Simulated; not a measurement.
# C2H4BCl: rigid scan of one bond length from a Python script

How does the energy of C2H4BCl change as one bond is stretched? Wanted for C2H4BCl: a rigid scan of one bond length. SMILES: BC(=C)Cl.

Computed with the Python package of the program. Level of theory: Hartree-Fock/cc-pVDZ.

### Step 1. The system

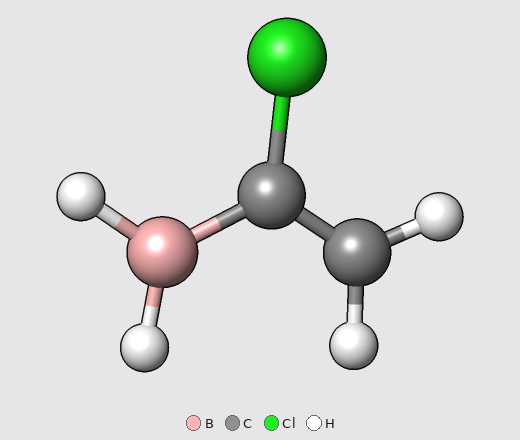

The structure that the script starts from, seen from a chosen angle (boron pink, carbon grey, chlorine green, hydrogen white).

No structure file is read: the coordinates are typed or built in the script.

### Step 2. Script

scan_c2h4bcl.py reads:

```python
"""Potential curve of C2H4BCl along one bond."""

import dft
from ase import Atoms
import matplotlib.pyplot as plt
import numpy as np

BASIS_SET = "cc-pVDZ"
XC = "HF"

atoms = Atoms(["B", "C", "C", "Cl", "H", "H", "H", "H"], positions=[
    (-0.395, 1.1378, -0.3544),
    (-0.2038, -0.3629, -0.234),
    (0.6449, -0.8456, 0.6344),
    (-1.0296, -1.4453, -1.2705),
    (-1.2223, 1.5855, -1.1699),
    (0.1483, 1.9623, 0.3133),
    (0.8625, -1.9157, 0.7332),
    (1.2872, -0.1731, 1.292),
])
mol = dft.Crystal.molecule_from_ase(atoms)

symbols = [site.symbol for site in mol.cartesian_sites]
start = np.array([site.position_ang for site in mol.cartesian_sites])
axis = (start[3] - start[1]) / np.linalg.norm(start[3] - start[1])
moving = [3]
lengths, energies = [1.45, 1.57, 1.71, 1.88, 2.14, 2.57, 3.08, 3.76], []
for length in lengths:
    xyz = start.copy()
    xyz[moving] += (length - np.linalg.norm(start[3] - start[1])) * axis
    point = dft.Crystal.molecule()
    for symbol, place in zip(symbols, xyz):
        point = point.atom(symbol, place.tolist())
    setup = (
        point.calculation()
        .basis(gaussian=BASIS_SET)
        .functional(XC)
    )
    data = setup.run(threads=1).report
    energies.append(data["free_energy_ev"])
    print(f"r = {length:6.3f} A  E = {energies[-1]:.5f} eV  <S^2> = {abs(data['mean_field']['state']['spin_squared']):.3f}")

print("energy above the lowest point (eV):", [round(e - min(energies), 3) for e in energies])
plt.figure(figsize=(4.5, 3))
plt.plot(lengths, np.array(energies) - min(energies), "o-")
plt.xlabel("bond length (A)")
plt.ylabel("E - E(min) (eV)")
plt.tight_layout()
plt.savefig("scan.png", dpi=100)
```

### Step 3. What the engine is handed

The engine receives this input (first run):

```yaml
crystal:
  periodic: [false, false, false]
  atoms:
    - { symbol: B, position_ang: [-0.395, 1.1378, -0.3544] }
    - { symbol: C, position_ang: [-0.2038, -0.3629, -0.234] }
    - { symbol: C, position_ang: [0.6449, -0.8456, 0.6344] }
    - { symbol: Cl, position_ang: [-0.903589078421063, -1.2801338320210203, -1.112337829720794] }
    - { symbol: H, position_ang: [-1.2223, 1.5855, -1.1699] }
    - { symbol: H, position_ang: [0.1483, 1.9623, 0.3133] }
    - { symbol: H, position_ang: [0.8625, -1.9157, 0.7332] }
    - { symbol: H, position_ang: [1.2872, -0.1731, 1.292] }
basis:
  gaussian:
    orbitals: cc-pVDZ
hamiltonian:
  xc: hf
```

### Step 4. Launch

The run is started by

```
$ python scan_c2h4bcl.py
```

Standard output:

```text
r =  1.450 A  E = -15296.54623 eV  <S^2> = 0.000
r =  1.570 A  E = -15297.99690 eV  <S^2> = 0.000
r =  1.710 A  E = -15298.57838 eV  <S^2> = 0.000
r =  1.880 A  E = -15298.46114 eV  <S^2> = 0.000
r =  2.140 A  E = -15297.60140 eV  <S^2> = 0.000
r =  2.570 A  E = -15295.93279 eV  <S^2> = 0.000
r =  3.080 A  E = -15294.37206 eV  <S^2> = 0.000
r =  3.760 A  E = -15292.99898 eV  <S^2> = 0.000
energy above the lowest point (eV): [2.032, 0.581, 0.0, 0.117, 0.977, 2.646, 4.206, 5.579]
```

Run time: 11 s. Hardware: 1 thread of Arm Neoverse N1, shared host; peak memory 0.24 GiB.

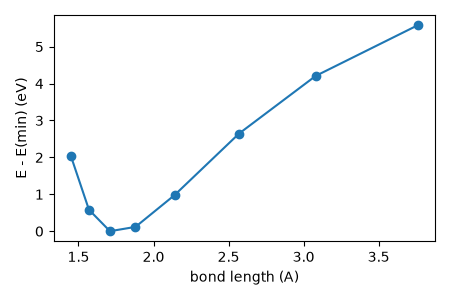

scan.png, as the script drew it.

### Step 5. Inputs of later runs

The engine's inputs for some of the other runs:

Run 2, against run 1:

```diff
@@ -7 +7 @@
-    - { symbol: Cl, position_ang: [-0.903589078421063, -1.2801338320210203, -1.112337829720794] }
+    - { symbol: Cl, position_ang: [-0.961502657324875, -1.3560428388089667, -1.1850278570080321] }
```

Run 5, against run 1:

```diff
@@ -7 +7 @@
-    - { symbol: Cl, position_ang: [-0.903589078421063, -1.2801338320210203, -1.112337829720794] }
+    - { symbol: Cl, position_ang: [-1.2365921571179825, -1.7166106210517127, -1.5303054866224133] }
```

Run 6, against run 1:

```diff
@@ -7 +7 @@
-    - { symbol: Cl, position_ang: [-0.903589078421063, -1.2801338320210203, -1.112337829720794] }
+    - { symbol: Cl, position_ang: [-1.4441158148566426, -1.9886178953751874, -1.790778084401683] }
```

Lines on the test bed's own set-up are left out of the output.

### Step 6. Run by run

The 8 runs, in the order started:

```tsv
run	distance (Å)	energy from run 3 (eV)	SCF cycles	CPU time (s)
1	1.45	2.0322	12	1.1
2	1.57	0.5815	12	1.1
3	1.71	0.0000	12	1.1
4	1.88	0.1172	11	1.1
5	2.14	0.9770	11	1.1
6	2.57	2.6456	12	1.1
7	3.08	4.2063	50	1.6
8	3.76	5.5794	17	1.2
```

### Step 7. Outcome

| quantity | value |
| --- | --- |
| runs compared | 8 |
| range of energy | 5.579 eV |
| lowest point, distance (Å) | 1.71 |

The lowest point, at 1.71, lies inside the range. The ends stand 2.03 and 5.58 eV above it. The distance scanned is the script's pair 1, 3. Caveats:
- The rest of the molecule is held rigid at a force-field or estimated start geometry, and the basis set is modest; single-reference methods fail as a bond breaks.
- The orbitals are restricted, so S² is zero by construction.
- Toward dissociation an unrestricted state lies under the restricted one, by 1 to 2 eV or more.
